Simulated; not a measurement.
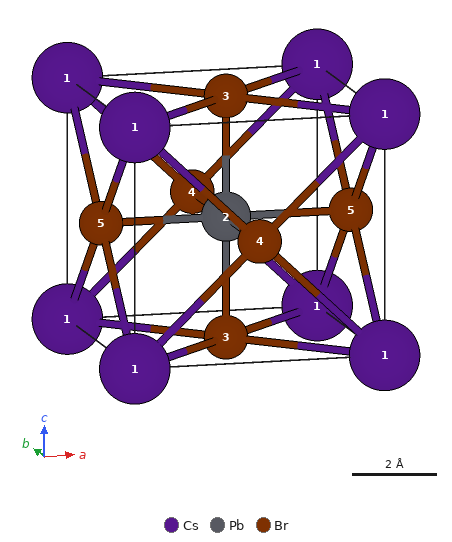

*The structure (ball-and-stick view of the cell of the calculation, seen slightly off an axis; atoms are numbered from 1 in the order of the input). An atom can appear more than once, as a periodic image.*

Near neighbours in the periodic cell (some may lie outside the picture): Cs has 12 Br at 4.27 to 4.37 Å; Pb has 6 Br at 2.94 to 3.09 Å; Br has 4 Cs at 4.27 to 4.37 Å and 2 Pb at 2.94 to 3.09 Å.

## Band-structure calculation of CsPbBr₃ (part 1 of 2)

- system: CsPbBr₃ (P4/mmm, 5 atoms in the cell)
- method: DFT, HSE06, plane waves, PAW, no spin polarisation (unnamed code)

The structure was built on a prototype by a generator; it need not be a known phase. The geometry comes from this level: r2SCAN (a point of a series of strains). It belongs to a series of runs on one base structure; here: epitaxial_xy strain +4.0%. Figures and captions count atoms from 1; the log counts them from 0 in places.

**The input**
```yaml
crystal:
  lattice:
    - [6.1806797723, 0.0, 0.0]
    - [0.0, 6.1806797723, 0.0]
    - [0.0, 0.0, 5.8839726193]
  atoms:
    - { symbol: Cs, position: [0.0, 0.0, 0.0] }
    - { symbol: Pb, position: [0.5, 0.5, 0.5] }
    - { symbol: Br, position: [0.5, 0.5, 0.0] }
    - { symbol: Br, position: [0.5, 0.0, 0.5] }
    - { symbol: Br, position: [0.0, 0.5, 0.5] }
kpoints:
  mp_grid: { grid: [4, 4, 4] }
  band_path:
    path: [[0.0, 0.0, 0.0], [0.0, 0.5, 0.0], [0.5, 0.5, 0.0], [0.5, 0.5, 0.5]]
    npoints: 1
hamiltonian:
  xc: hse06
scf:
  occupations: { method: fixed }
  n_extra_bands: 5
output:
  forces: true
  stress: true
  eigenvalues: true
  write_density: true
  write_potential: true
  elf: true
  volumetric_format: npy
```

Hardware: 1 × NVIDIA H100 80GB HBM3, 2 threads of AMD EPYC (Zen 3), 264 GiB of memory available, shared host.

**What the program printed**
```
Warning: output.stress: scf.convergence.dr2_threshold = 1e-7 eV (the SCF's general default) is looser than the 5e-10 eV advised for a printed stress (1e-10 eV for each atom of the cell: 5). What an SCF threshold leaves in a stress goes as its square root, and in the free energy as the threshold itself, and one threshold admits the most on a small cell: of the crystals measured, under no hybrid functional and no lock of the moments, on runs that ended without the residual-converged pass, on stresses that held no estimate of that error, the worst erred by over 100 MPa in a component at 1e-7 eV an atom and by under 5 at 1e-10. Set scf.convergence.dr2_threshold to 5e-10 eV or tighter. The threshold is an SCF's pass mark: one that does not reach it within its budget of iterations ends unconverged, or closes short of it on a stop that the run arms, and scf.convergence.dr2_threshold's page says what that costs each kind of run
Warning: output.stress: scf.exx.energy_threshold = 1e-6 eV is looser than the 5e-8 eV advised for a stress under a hybrid functional (1e-8 eV for each atom of the cell: 5). Every SCF of the exchange loop can meet its threshold on dr2 while the loop round them stops early: no threshold on dr2 bounds what that leaves in the stress. Set scf.exx.energy_threshold to 5e-8 eV or tighter. The threshold is the loop's pass mark: a loop that does not reach it within its budget of cycles ends unconverged, and scf.exx.energy_threshold's page has the law
scf.n_extra_bands = 5 over 22 filled bands (N_el = 44.0): the run solves 27 bands
Engine: dft, x86_64-unknown-linux-gnu
Pseudopotentials: kind: paw
Pseudopotential: Cs, paw, valence charge 9, recommended cutoff 420 eV (normal), Cs.paw
Pseudopotential: Pb, paw, valence charge 14, recommended cutoff 420 eV (normal), Pb.paw
Pseudopotential: Br, paw, valence charge 7, recommended cutoff 420 eV (normal), Br.paw
Functional definition: HSE06
  parameter a = 0.25
  parameter omega = 0.11/bohr
  exchange = pbe_x - a*pbe_x_sr(omega) + a*exact_x_sr(omega)
  correlation = pbe_c
davidson cushion auto → on  (no smearing: the cushion is to keep the highest requested band from converging to the state above it; pin scf.eigensolver.cushion to override)
Crystal: 5 atoms, lattice volume = 224.772 Å³
Basis set: ecut = 420 eV, 4399 PW (Γ), exchange–correlation on 90×90×80 points (8 copies of the dense FFT grid, shifted against one another)
Bands: 27, of which v1, the nominal top of the filled ones, is band 22 counted from 1 (21 counted from 0)
Symmetry: 16 space group operations
Space group: P4/mmm (ITA 123), of the structure as read, at distance tolerance 6.1e-5 Å
k-points: 18 of 64
Non-local potential: Cs, projectors of the file, l = 0: 3, l = 1: 2, l = 2: 2, l = 3: 2
Non-local potential: Pb, projectors of the file, l = 0: 2, l = 1: 2, l = 2: 2, l = 3: 2
Non-local potential: Br, projectors of the file, l = 0: 2, l = 1: 2, l = 2: 2
PAW form: soft (Blöchl's): semilocal exchange-correlation on the pseudo side does not see the compensation charge
PAW frozen core: Cs, regenerated for the run's functional, and the local potential with it (the file was generated under x = pbe(κ = 0.804, μ = 0.2195149727645171), c = pbe(β = 0.06672455060314922))
PAW frozen core: Pb, regenerated for the run's functional, and the local potential with it (the file was generated under x = pbe(κ = 0.804, μ = 0.2195149727645171), c = pbe(β = 0.06672455060314922))
PAW frozen core: Br, regenerated for the run's functional, and the local potential with it (the file was generated under x = pbe(κ = 0.804, μ = 0.2195149727645171), c = pbe(β = 0.06672455060314922))
PAW one-centre angular grid: Cs, 194 points (default); XC on 96 Gauss nodes
PAW one-centre angular grid: Pb, 590 points (default); XC on 64 Gauss nodes
PAW one-centre angular grid: Br, 110 points (default); XC on 64 Gauss nodes
Initial density: superposition of atomic densities (neutral atoms: chi_scale 0, normalization atom), corrected by the library's trained network
Initial wavefunctions: pseudopotential atomic-orbital guess
Functional: x = pbe(κ = 0.804, μ = 0.2195149727645171), c = pbe(β = 0.06672455060314922), warm-up for x = pbe(κ = 0.804, μ = 0.2195149727645171) + 0.25 (exact − pbe) at short range (hse, ω = 0.20786987370883472 Å⁻¹), c = pbe(β = 0.06672455060314922); HSE06 as pw.x's `hse` composes it (authors' and Libxc's form: `xc: wpbeh`)
SCF iter   1: F=—  HF=-25933.189414 eV  |F-HF|=—  |Δ(HF+E_count)|=         —  Δρ=9.81e-4  dr2=2.93e-3  ethr=1.77e-3  ⟨swp⟩=14.3  Hψ=2317  notcnv=0
preconditioner: auto → none  [insulator: Δε(μ)=1.763 eV  Ē_g=12.504 eV  n_scr=30 (ndim 8)  ℏωp=16.1 eV  f_vac=0.085]
iter 2 solved again at ethr=5.51e-7 eV; its pass at ethr=6.66e-6 eV (dr2=2.43e-4 eV) is discarded
SCF iter   2: F=-25933.191309 eV  HF=-25933.191302 eV  |F-HF|=6.77e-6  |Δ(HF+E_count)|=   1.89e-3  Δρ=3.22e-4  dr2=2.41e-4  ethr=5.51e-7  ⟨swp⟩=4.6  Hψ=3261  notcnv=0  defer=36
SCF 1 stopped early in 2 iterations: F = -25933.191309 eV  dr2 = 2.41e-4
  greatest PAW one-centre occupation: 0.982 electrons in one spin orbital (limit 2), on the Pb atom at site 1 (counted from 0), in its partial waves of l = 2
Initial density: handed on by an earlier stage of this run
Initial wavefunctions: those handed on with the density
Functional: x = pbe(κ = 0.804, μ = 0.2195149727645171) + 0.25 (exact − pbe) at short range (hse, ω = 0.20786987370883472 Å⁻¹), c = pbe(β = 0.06672455060314922); HSE06 as pw.x's `hse` composes it (authors' and Libxc's form: `xc: wpbeh`)
Exchange kernel: α = 0.2500, screened, ω = 0.2079 Å⁻¹, Wigner–Seitz truncation, v(0) = 1046.7967 eV·Å³, q-mesh 4×4×4, nearest image of the exchange supercell L = 23.54 Å, pair-density grid 30×30×30, without the augmentation charges, whose exchange is taken in its separable form by FFT convolution over the k-point mesh (sized by the pseudopotential files, 45×45×40 at the most), smooth part of the exact exchange by density-matrix convolution in up to 9.28 GiB of GPU memory as planned if the GPU has room (build and FFT work areas not counted)
Frozen-core exchange: fock
SCF iter   1: F=—  HF=-25947.563769 eV  |F-HF|=—  |Δ(HF+E_count)|=         —  Δρ=3.87e-3  dr2=3.58e-2  ethr=5.49e-6  ⟨swp⟩=8.9  Hψ=2598  notcnv=0
preconditioner: auto → none  [insulator: Δε(μ)=2.446 eV  Ē_g=9.272 eV  n_scr=30 (ndim 8)  ℏωp=12.6 eV  f_vac=0.082]
SCF iter   2: F=—  HF=-25947.551064 eV  |F-HF|=—  |Δ(HF+E_count)|=   1.27e-2  Δρ=1.47e-3  dr2=4.06e-3  ethr=5.49e-6  ⟨swp⟩=4.2  Hψ=1618  notcnv=0
SCF iter   3: F=—  HF=-25947.558311 eV  |F-HF|=—  |Δ(HF+E_count)|=   7.25e-3  Δρ=6.39e-4  dr2=1.21e-3  ethr=5.49e-6  ⟨swp⟩=3.9  Hψ=1268  notcnv=0
SCF iter   4: F=—  HF=-25947.557888 eV  |F-HF|=—  |Δ(HF+E_count)|=   4.23e-4  Δρ=7.57e-5  dr2=2.20e-5  ethr=2.56e-6  ⟨swp⟩=3.6  Hψ=1180  notcnv=0
SCF iter   5: F=-25947.557960 eV  HF=-25947.557963 eV  |F-HF|=3.37e-6  |Δ(HF+E_count)|=   7.53e-5  Δρ=3.62e-5  dr2=5.96e-6  ethr=2.63e-8  ⟨swp⟩=5.7  Hψ=1821  notcnv=0  defer=1
SCF 2 stopped early in 5 iterations: F = -25947.557960 eV  dr2 = 5.96e-6
hybrid outer 1: dexx = +9.570e-3 eV, tail = 4.19e-5 eV
Exchange kernel: α = 0.2500, screened, ω = 0.2079 Å⁻¹, Wigner–Seitz truncation, v(0) = 1046.7967 eV·Å³, q-mesh 4×4×4, nearest image of the exchange supercell L = 23.54 Å, pair-density grid 30×30×30, without the augmentation charges, whose exchange is taken in its separable form by FFT convolution over the k-point mesh (sized by the pseudopotential files, 45×45×40 at the most), smooth part of the exact exchange by density-matrix convolution in up to 9.28 GiB of GPU memory as planned if the GPU has room (build and FFT work areas not counted)
Frozen-core exchange: fock
SCF iter   1: F=—  HF=-25947.558532 eV  |F-HF|=—  |Δ(HF+E_count)|=         —  Δρ=2.47e-5  dr2=6.67e-7  ethr=4.77e-7  ⟨swp⟩=3.3  Hψ=1261  notcnv=0
preconditioner: auto → none  [insulator: Δε(μ)=2.420 eV  Ē_g=9.249 eV  n_scr=30 (ndim 8)  ℏωp=12.6 eV  f_vac=0.092]
SCF iter   2: F=—  HF=-25947.558533 eV  |F-HF|=—  |Δ(HF+E_count)|=   9.06e-7  Δρ=1.36e-5  dr2=3.29e-7  ethr=1.39e-9  ⟨swp⟩=5.8  Hψ=1917  notcnv=0  defer=3
SCF iter   3: F=—  HF=-25947.558532 eV  |F-HF|=—  |Δ(HF+E_count)|=   9.66e-8  Δρ=6.41e-6  dr2=3.04e-8  ethr=7.02e-10  ⟨swp⟩=3.1  Hψ=1257  notcnv=0
SCF iter   4: F=-25947.558532 eV  HF=-25947.558532 eV  |F-HF|=1.06e-10  |Δ(HF+E_count)|=  6.18e-11  Δρ=1.40e-6  dr2=3.13e-9  ethr=6.62e-11  ⟨swp⟩=3.8  Hψ=1264  notcnv=0
SCF 3 converged in 4 iterations: F = -25947.558532 eV  dr2 = 3.13e-9
  Residual-converged pass: ⟨swp⟩=3.9  Hψ=1339  notcnv=0  max |occ|·‖R‖ = 2.4e-6 eV (tolerance 2.4e-6 eV)  dr2=3.07e-9  dr2_onsite=2.17e-10  max |Δocc| = 0.0e0
```

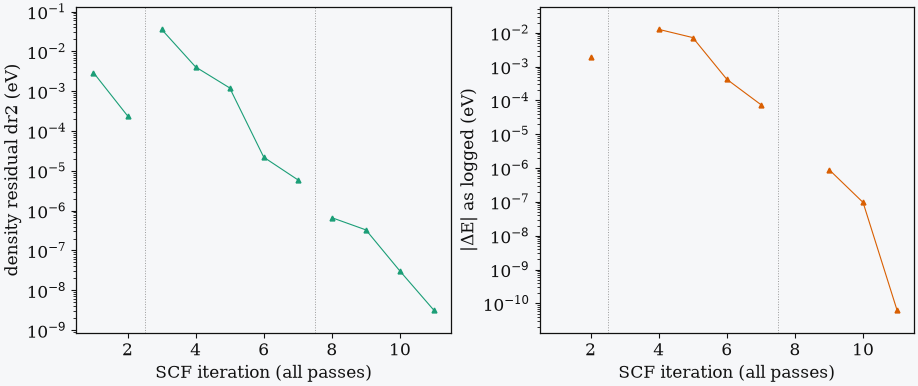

*Convergence of the self-consistent field: density residual dr2 and size of the energy change against the SCF iteration. The run starts with a semilocal functional; after that each stretch between dotted lines is one SCF of the hybrid functional between two exact rebuilds of the exchange operator by the outer loop. Early passes are stopped at a loose threshold.*

The passes take 2, 5 and 4 iterations.

```
hybrid outer 2: dexx = +5.729e-7 eV, tail = 2.02e-8 eV, Δε = 3.44e-3 eV (about 8.15e-5 eV left of the loop's levels)
the search or the solves at the SCF's close seem to have found levels that the self-consistency loop had missed (the run counts 2). By its estimate they hold under 1e-12 electrons; where the run keeps them, the occupations were computed again with them
NSCF: frozen V_eff on 4 k-points
hybrid SCF converged: 2 outer / 9 inner (+2 warm-up), last move |dexx| = 5.73e-7 eV, tail = 2.02e-8 eV
Stability not checked: this state was not tested for a lower state beside it, because the functional holds exact exchange (a hybrid, or Hartree-Fock), whose exchange loop this test does not read (fock_operator; see scf.lower_state_search)
Free energy (F): -25947.558533 eV
Frozen-core exchange: fock
Harris-Foulkes:  -25947.558533 eV  (|F-HF|=1.06e-10)
Internal energy: -25947.558533 eV  (E = F + TS)
E sigma→0 (E₀):  -25947.558533 eV
Fermi energy:    2.029502 eV
--- Per-component energies (eV) ---
  E_band       = -337.877175
  E_kinetic    = 824.697103
  E_local      = -2776.534716  (includes V_loc(G=0)·N_el)
  E_nonlocal   = 589.702348
  E_hartree    = 1020.570260
  E_xc         = -939.979753
  E_vxc        = -455.967083  (∫ρ·V_xc dr)
  E_exx        = -86.923277  (= α·E_x^exact, valence–valence)
  E_paw        = -22385.471413  (= ΣΔE_a)
  E_vpaw       = -387.069228  (= ΣTr[D̂ρ^β])
  E_aug_tail   = 0.000046  (compensation charges beyond the density's cutoff)
  E_ewald      = -2192.702592
  E_core_change = -0.916542  (= ΣΔE_core)
  E_smearing   = -0.000000  (= −TS)
  E_closure    = 0.000004  (closes the sum)
  Σ components = -25947.558533   (vs F -25947.558533, Δ=0.00e0)
--- Forces (eV/Å), atoms counted from 1 ---
  atom   1  Cs     0.00000000    -0.00000000     0.00000000
  atom   2  Pb     0.00000000     0.00000000     0.00000000
  atom   3  Br    -0.00000000    -0.00000000     0.00000000
  atom   4  Br     0.00000000    -0.00000000     0.00000000
  atom   5  Br     0.00000000    -0.00000000     0.00000000
  max |Σ_I F_I| component: 6.00e-29 eV/Å
--- Stress (GPa, compression-positive) ---
       -1.399879       0.000000       0.000000
        0.000000      -1.399879       0.000000
        0.000000       0.000000       0.252517
  P = ⅓ Tr σ = -0.8491 GPa (-8.491 kbar)
--- Band table (eV; the first three rows and the last of 18) ---
  k-point 0: bands = ["-20.7299", "-16.2962", "-16.2541", "-16.1778", "-16.1644", "-16.1644", "-13.4447", "-12.8840", "-12.8362", "-6.5259", "-6.5259", "-6.5183", "-5.1053", "-2.1737", "-1.8125", "-1.8125", "0.0501", "0.0501", "0.1335", "0.1890", "0.1929", "0.1929", "6.1641", "7.4011", "7.5018", "8.0896", "8.2689"]
```

Timing: the HSE06 single point behind this (5 atoms in its input) took 58 s of wall time on one NVIDIA H100 GPU, with 2 threads of AMD EPYC 7R13 (Zen 3). The machine was shared, so the time is rough. The unnamed code was a development build.
